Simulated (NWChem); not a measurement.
Single-point calculation of AlNH$_{3}$OF (charge +1) (part 1 of 2)

- system: AlNH$_{3}$OF, charge +1, multiplicity 2
- method: HF/STO-3G, UHF (NWChem 7.3.0)

The geometry is that of the parent species in another charge or spin state. The geometry comes from this level: PBE0-D4/def2-TZVP.

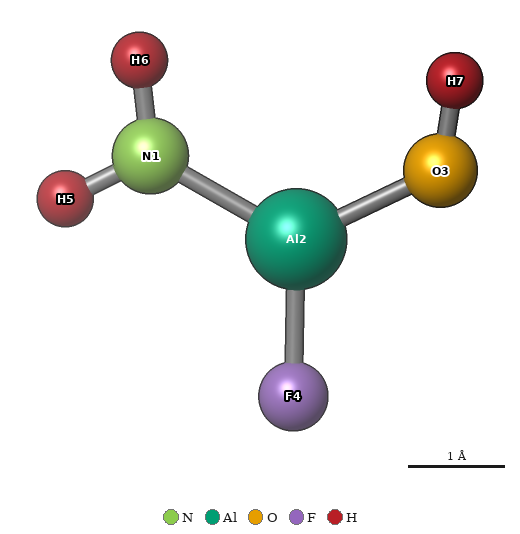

The structure as given in the input (ball-and-stick view, seen on its broad side; atoms are numbered from 1 in the order of the input). Sticks mark near contacts. Bond lengths as drawn: Al–F 1.64 Å, Al–N 1.76 Å, Al–O 1.69 Å, H–N 1.01 Å and H–O 0.95 Å.

Input file:
```
start nw
title "AlFH3NO"
memory 2200 mb
charge 1

geometry units angstroms noautosym nocenter noautoz
  N    -0.569800    0.926800   -0.530800
  Al   -0.133300   -0.630000    0.151800
  O     1.368400   -1.004200    0.819000
  F    -1.265600   -1.822100    0.146500
  H    -1.473200    1.130200   -0.925100
  H     0.029600    1.732300   -0.586700
  H     2.105200   -0.401000    0.879500
end

basis "ao basis" spherical bse
  * library STO-3G
end

scf
  doublet
  uhf
  thresh 1e-08
  maxiter 80
end

task scf energy
```

Run as:
```bash
nwchem nw.nw > nw.out
```

What the program printed:
```
Northwest Computational Chemistry Package (NWChem) 7.3.0
             --------------------------------------------------------

           Job information
           ---------------

    nwchem branch   = 7.3.0
    use scalapack   = T
    input           = nw.nw
    prefix          = nw.
    data base       = ./nw.db
    status          = startup
    nproc           =        1

           Memory information
           ------------------

    heap     =     72089594 doubles =      550.0 Mbytes
    stack    =     72089599 doubles =      550.0 Mbytes
    global   =    144179200 doubles =     1100.0 Mbytes (distinct from heap & stack)
    total    =    288358393 doubles =     2200.0 Mbytes
    verify   = yes
    hardfail = no

           Directory information
           ---------------------

  0 permanent = .
  0 scratch   = .

                                NWChem Input Module
                                -------------------

                                      AlFH3NO
                                      -------

 Scaling coordinates for geometry "geometry" by  1.889725989
 (inverse scale =  0.529177249)

                             Geometry "geometry" -> ""
                             -------------------------

 Output coordinates in angstroms (scale by  1.889725989 to convert to a.u.)

  No.       Tag          Charge          X              Y              Z
 ---- ---------------- ---------- -------------- -------------- --------------
    1 N                    7.0000    -0.56980000     0.92680000    -0.53080000
    2 Al                  13.0000    -0.13330000    -0.63000000     0.15180000
    3 O                    8.0000     1.36840000    -1.00420000     0.81900000
    4 F                    9.0000    -1.26560000    -1.82210000     0.14650000
    5 H                    1.0000    -1.47320000     1.13020000    -0.92510000
    6 H                    1.0000     0.02960000     1.73230000    -0.58670000
    7 H                    1.0000     2.10520000    -0.40100000     0.87950000

      Atomic Mass
      -----------

      N                 14.003070
      Al                26.981540
      O                 15.994910
      F                 18.998400
      H                  1.007825

 Effective nuclear repulsion energy (a.u.)     160.6811471601

            Nuclear Dipole moment (a.u.)
            ----------------------------
        X                 Y               Z
 ---------------- ---------------- ----------------
   -10.3993510878   -44.7362392180    10.3859340332

            XYZ format geometry
            -------------------
     7
 geometry
 N                    -0.56980000     0.92680000    -0.53080000
 Al                   -0.13330000    -0.63000000     0.15180000
 O                     1.36840000    -1.00420000     0.81900000
 F                    -1.26560000    -1.82210000     0.14650000
 H                    -1.47320000     1.13020000    -0.92510000
 H                     0.02960000     1.73230000    -0.58670000
 H                     2.10520000    -0.40100000     0.87950000

 ==============================================================================
                                internuclear distances
 ------------------------------------------------------------------------------
       center one      |      center two      | atomic units |  angstroms
 ------------------------------------------------------------------------------
    2 Al               |   1 N                |     3.31651  |     1.75502
    3 O                |   2 Al               |     3.18478  |     1.68531
    4 F                |   2 Al               |     3.10700  |     1.64415
    5 H                |   1 N                |     1.90195  |     1.00647
    6 H                |   1 N                |     1.90031  |     1.00560
    7 H                |   3 O                |     1.80306  |     0.95414
 ------------------------------------------------------------------------------
                         number of included internuclear distances:          6
 ==============================================================================

 ==============================================================================
                                 internuclear angles
 ------------------------------------------------------------------------------
        center 1       |       center 2       |       center 3       |  degrees
 ------------------------------------------------------------------------------
    2 Al               |   1 N                |   5 H                |   123.70
    2 Al               |   1 N                |   6 H                |   125.73
    5 H                |   1 N                |   6 H                |   110.57
    1 N                |   2 Al               |   3 O                |   124.93
    1 N                |   2 Al               |   4 F                |   118.07
    3 O                |   2 Al               |   4 F                |   117.00
    2 Al               |   3 O                |   7 H                |   124.95
 ------------------------------------------------------------------------------
                            number of included internuclear angles:          7
 ==============================================================================

 Summary of "ao basis" -> "" (spherical)
 ------------------------------------------------------------------------------
       Tag                 Description            Shells   Functions and Types
 ---------------- ------------------------------  ------  ---------------------
 *                           STO-3G                   on all atoms

                      Basis "ao basis" -> "ao basis" (spherical)
                      -----
  [basis functions not shown]

 Summary of "ao basis" -> "ao basis" (spherical)
 ------------------------------------------------------------------------------
       Tag                 Description            Shells   Functions and Types
 ---------------- ------------------------------  ------  ---------------------
 N                           STO-3G                  3        5   2s1p
 Al                          STO-3G                  5        9   3s2p
 O                           STO-3G                  3        5   2s1p
 F                           STO-3G                  3        5   2s1p
 H                           STO-3G                  1        1   1s

                                 NWChem SCF Module
                                 -----------------

                                      AlFH3NO

  ao basis        = "ao basis"
  functions       =    27
  atoms           =     7
  alpha electrons =    20
  beta  electrons =    19
  charge          =   1.00
  wavefunction    = UHF
  input vectors   = atomic
  output vectors  = ./nw.movecs
  use symmetry    = F
  symmetry adapt  = F

 Summary of "ao basis" -> "ao basis" (spherical)
 ------------------------------------------------------------------------------
       Tag                 Description            Shells   Functions and Types
 ---------------- ------------------------------  ------  ---------------------
 N                           STO-3G                  3        5   2s1p
 Al                          STO-3G                  5        9   3s2p
 O                           STO-3G                  3        5   2s1p
 F                           STO-3G                  3        5   2s1p
 H                           STO-3G                  1        1   1s

 Forming initial guess at       0.0s

      Superposition of Atomic Density Guess
      -------------------------------------

 Sum of atomic energies:        -465.66074726

 Renormalizing density from      40.00 to     39

      Non-variational initial energy
      ------------------------------

 Total energy =    -458.486369
 1-e energy   =    -949.636218
 2-e energy   =     330.468701
 HOMO         =      -0.458374
 LUMO         =      -0.090464

 Starting SCF solution at       0.1s

 ----------------------------------------------
         Quadratically convergent UHF

 Convergence threshold     :          1.000E-08
 Maximum no. of iterations :           80
 Integral*density screening:          1.000E-10
 ----------------------------------------------

              iter       energy          gnorm     gmax       time
             ----- ------------------- --------- --------- --------
                 1     -466.0819215293  9.32D-01  2.10D-01      0.1
                 2     -466.2634702854  2.20D-01  7.40D-02      0.2
                 3     -466.2775359210  1.25D-02  4.62D-03      0.3
                 4     -466.2775828968  8.03D-05  2.94D-05      0.5
                 5     -466.2775829021  7.66D-09  2.72D-09      0.9

       Final UHF  results
       ------------------

         Total SCF energy =   -466.277582902118
      One electron energy =   -962.923661888338
      Two electron energy =    335.964931826137
 Nuclear repulsion energy =    160.681147160084

                       Sz =      0.5000
                 Sz(Sz+1) =      0.7500
                      S^2 =      0.7594

        Time for solution =      0.9s

          Final alpha eigenvalues
          -----------------------

              1
    1  -58.0973
    2  -26.0071
    3  -20.3607
    4  -15.7789
    5   -5.0235
    6   -3.2540
    7   -3.2527
    8   -3.2524
    9   -1.5891
   10   -1.5236
   11   -1.3983
   12   -0.9992
   13   -0.9412
   14   -0.8728
   15   -0.7567
   16   -0.6274
   17   -0.6145
   18   -0.6091
   19   -0.5577
   20   -0.5464
   21    0.1264
   22    0.1401
   23    0.2978
   24    0.3134
   25    0.4341
   26    0.4951
   27    0.6356

          Final beta eigenvalues
          ----------------------

              1
    1  -58.0976
    2  -26.0070
    3  -20.3605
    4  -15.7495
    5   -5.0242
    6   -3.2546
    7   -3.2535
    8   -3.2531
    9   -1.5886
   10   -1.3990
   11   -1.3760
   12   -0.9677
   13   -0.8981
   14   -0.7552
   15   -0.6277
   16   -0.6123
   17   -0.6092
   18   -0.5581
   19   -0.5390
   20   -0.1256
   21    0.1441
   22    0.1671
   23    0.3235
   24    0.3303
   25    0.4419
   26    0.5038
   27    0.6384

                    UHF Final Alpha Molecular Orbital Analysis
                    ------------------------------------------

 Vector   10  Occ=1.000000D+00  E=-1.523584D+00
              MO Center= -6.0D-01,  1.0D+00, -5.7D-01, r^2= 7.6D-01
   Bfn.  Coefficient  Atom+Function         Bfn.  Coefficient  Atom+Function
  ----- ------------  ---------------      ----- ------------  ---------------
     2      0.872519  1 N  s                  1     -0.241421  1 N  s

 Vector   11  Occ=1.000000D+00  E=-1.398255D+00
              MO Center=  1.4D+00, -8.6D-01,  7.8D-01, r^2= 5.8D-01
   Bfn.  Coefficient  Atom+Function         Bfn.  Coefficient  Atom+Function
  ----- ------------  ---------------      ----- ------------  ---------------
    16      0.869357  3 O  s                 15     -0.238449  3 O  s
    27      0.181512  7 H  s

 Vector   12  Occ=1.000000D+00  E=-9.992316D-01
              MO Center= -6.2D-01,  1.1D+00, -6.0D-01, r^2= 9.0D-01
   Bfn.  Coefficient  Atom+Function         Bfn.  Coefficient  Atom+Function
  ----- ------------  ---------------      ----- ------------  ---------------
     3      0.622116  1 N  px                26      0.340946  6 H  s
    25     -0.331683  5 H  s                  4      0.261927  1 N  py

 Vector   13  Occ=1.000000D+00  E=-9.412357D-01
              MO Center= -5.2D-01,  7.5D-01, -4.5D-01, r^2= 1.0D+00
   Bfn.  Coefficient  Atom+Function         Bfn.  Coefficient  Atom+Function
  ----- ------------  ---------------      ----- ------------  ---------------
     4      0.662678  1 N  py                 5     -0.300477  1 N  pz
    11     -0.230467  2 Al s                  2     -0.215096  1 N  s
     3     -0.213108  1 N  px                25      0.203118  5 H  s
    26      0.190135  6 H  s

 Vector   14  Occ=1.000000D+00  E=-8.728400D-01
              MO Center= -5.6D-01,  9.0D-01, -5.2D-01, r^2= 6.1D-01
   Bfn.  Coefficient  Atom+Function         Bfn.  Coefficient  Atom+Function
  ----- ------------  ---------------      ----- ------------  ---------------
     5      0.884205  1 N  pz                 3     -0.318677  1 N  px
     4      0.298447  1 N  py

 Vector   15  Occ=1.000000D+00  E=-7.567383D-01
              MO Center=  1.2D+00, -9.1D-01,  7.1D-01, r^2= 1.5D+00
   Bfn.  Coefficient  Atom+Function         Bfn.  Coefficient  Atom+Function
  ----- ------------  ---------------      ----- ------------  ---------------
    17      0.532551  3 O  px                27      0.449768  7 H  s
    11     -0.290654  2 Al s                 18      0.252399  3 O  py
    16     -0.196062  3 O  s                 22     -0.192393  4 F  px

 Vector   16  Occ=1.000000D+00  E=-6.274316D-01
              MO Center= -9.7D-01, -1.6D+00,  1.8D-01, r^2= 1.4D+00
   Bfn.  Coefficient  Atom+Function         Bfn.  Coefficient  Atom+Function
  ----- ------------  ---------------      ----- ------------  ---------------
    23      0.610185  4 F  py                22      0.497596  4 F  px
    11      0.284303  2 Al s                 21     -0.276546  4 F  s
    12     -0.235285  2 Al px                17      0.159935  3 O  px
    27      0.154961  7 H  s                 13     -0.152864  2 Al py

 Vector   17  Occ=1.000000D+00  E=-6.144671D-01
              MO Center= -1.0D+00, -1.7D+00,  1.9D-01, r^2= 1.1D+00
   Bfn.  Coefficient  Atom+Function         Bfn.  Coefficient  Atom+Function
  ----- ------------  ---------------      ----- ------------  ---------------
    24      0.818405  4 F  pz                22     -0.295441  4 F  px
    23      0.277962  4 F  py                19      0.222002  3 O  pz
    14      0.205758  2 Al pz
```

The NWChem run behind this (7 atoms in its input) took 1.5 s (wall time) on one thread of Intel Xeon 6975P-C (Granite Rapids). The host was shared with other jobs.
